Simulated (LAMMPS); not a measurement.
# From melt to solid: amorphous Zn₀.₃₁Cd₀.₆₉Se

78 atoms are held at 2500 K as a melt and then, over the shaded 48 ps, cooled to 100 K at 50 K/ps at fixed volume, with the Stillinger–Weber potential of Zhou and co-workers (2013) in LAMMPS; the cell has 5.50 g/cm³. Dots are single snapshots, and so few atoms make the temperature jump about.

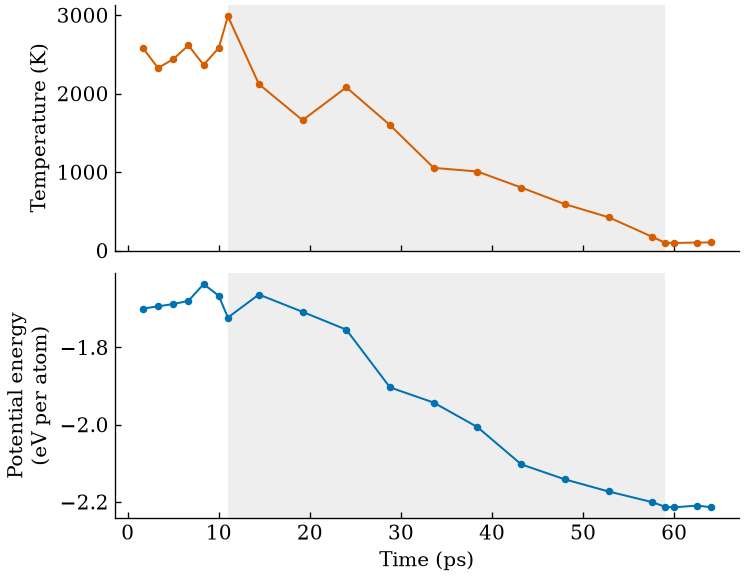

From the melt to the end the potential energy falls by 0.53 eV per atom. Atoms that swing about fixed places lose 3/2 k_B of it for each kelvin, 0.32 eV from the mean 2598 K of the melt to 103 K; the other 0.21 eV goes with the change of structure, and with the wider swings of a melt. 50 K/ps is 5 × 10¹³ K/s, far faster than bulk samples can be quenched.

Unless a measurement is named, the values are calculated.

Cost of the run (LAMMPS, preparing the cell, Zn4Cd9Se13, 78 atoms): 24 s of wall time on 1 thread of Intel Xeon at 2.80GHz (Skylake/Cascade Lake), shared host.
